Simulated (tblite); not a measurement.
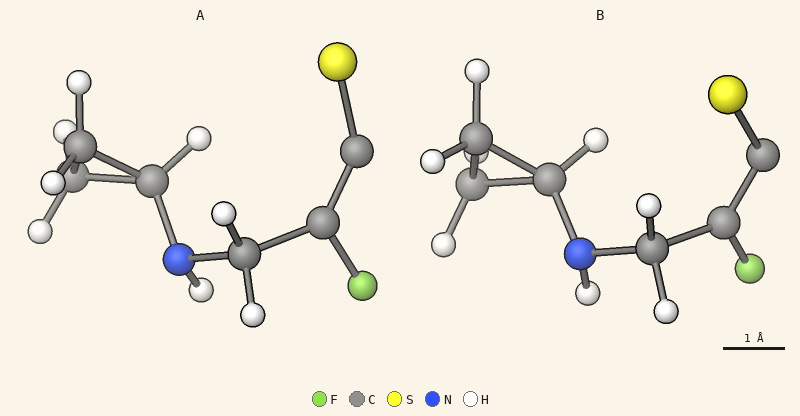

Two geometries of C$_{6}$H$_{8}$FNS (charge −1, multiplicity 2), drawn at one scale. One is the start of a relaxation, the other its converged end. A ball-and-stick model, seen at a tilt.

Level of theory: GFN2-xTB geometry optimisation, gas phase in tblite. 

Question: Which one is relaxed?

Answer: Structure A is the relaxed one. The largest move after the best rigid fit is that of the S atom, 0.97 Å. By element the largest moves are S 0.97 Å, F 0.70 Å, H 0.51 Å, C 0.28 Å, N 0.24 Å. Some distances before and after: C–S 1.827 → 1.648 Å, C–F 1.366 → 1.431 Å, H–N 1.067 → 1.020 Å, C–H 1.121 → 1.079 Å. Among the angles between lasting bonds that change: C–C–S 119.7° → 137.3°, C–C–C 118.6° → 132.5°, F–C–C 121.2° → 109.2°. After 106 geometry steps the energy has fallen by 1.089 eV. The run took 0.69 s on 1 thread of Arm Neoverse V2, on a shared host.
